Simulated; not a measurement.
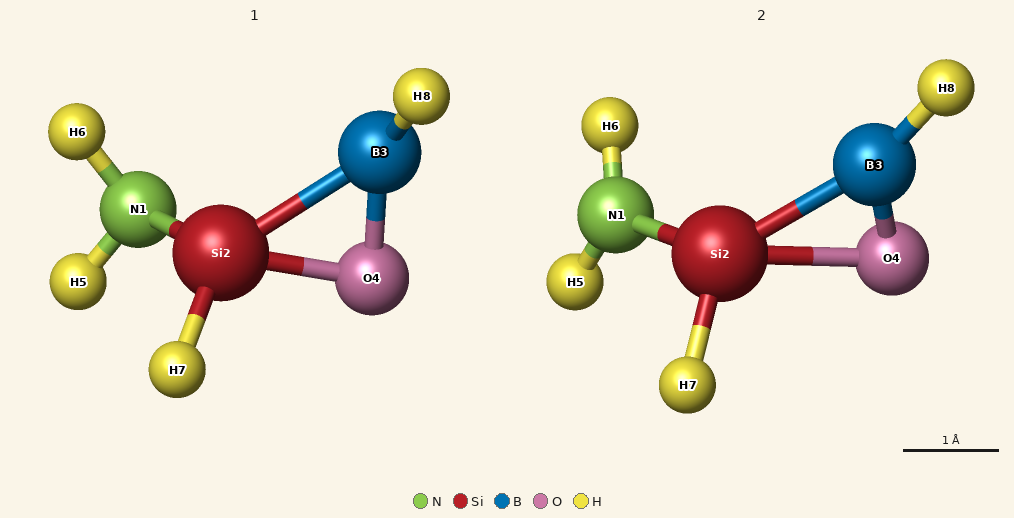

Two geometries of BSiNH₄O, drawn at one scale. One is the start of a relaxation, the other its converged end. A ball-and-stick model, seen from a free direction.

All numbers below come from RKS BLYP-D4/def2-SVP. (no spin polarisation; force threshold 0.015 eV/Å; at most 40 steps)

### Which geometry has the lower energy?

Structure 2 is the relaxed one. The run was meant to prepare an end point of a later path (inversion) calculation, from a guessed geometry; whether the relaxed structure still is that end point isn't judged here. The largest move after the best rigid fit is that of H6, 0.43 Å. Largest moves by element: H 0.43 Å, N 0.42 Å, B 0.33 Å, O 0.25 Å, Si 0.15 Å. Near-neighbour distances that change, for instance: Si2–O4 1.647 → 1.864 Å, B3–O4 1.467 → 1.338 Å, Si2–B3 2.001 → 1.930 Å, N1–H6 1.062 → 1.021 Å. Bond angles that change, for instance: Si2–B3–H8 132.7° → 160.6°, Si2–B3–O4 54.1° → 66.7°, N1–Si2–B3 113.6° → 126.2°. The energy falls by 1.532 eV in 11 geometry steps. The largest force component goes from 4.8 to 0.013 eV/Å.

Run time: the BLYP-D4/def2-SVP relaxation behind this (8 atoms in its input) needed 32 s of wall time on one thread of Intel Xeon at 2.7 GHz, with a peak memory of 0.16 GiB. The host was shared with other jobs. The program was a development build.
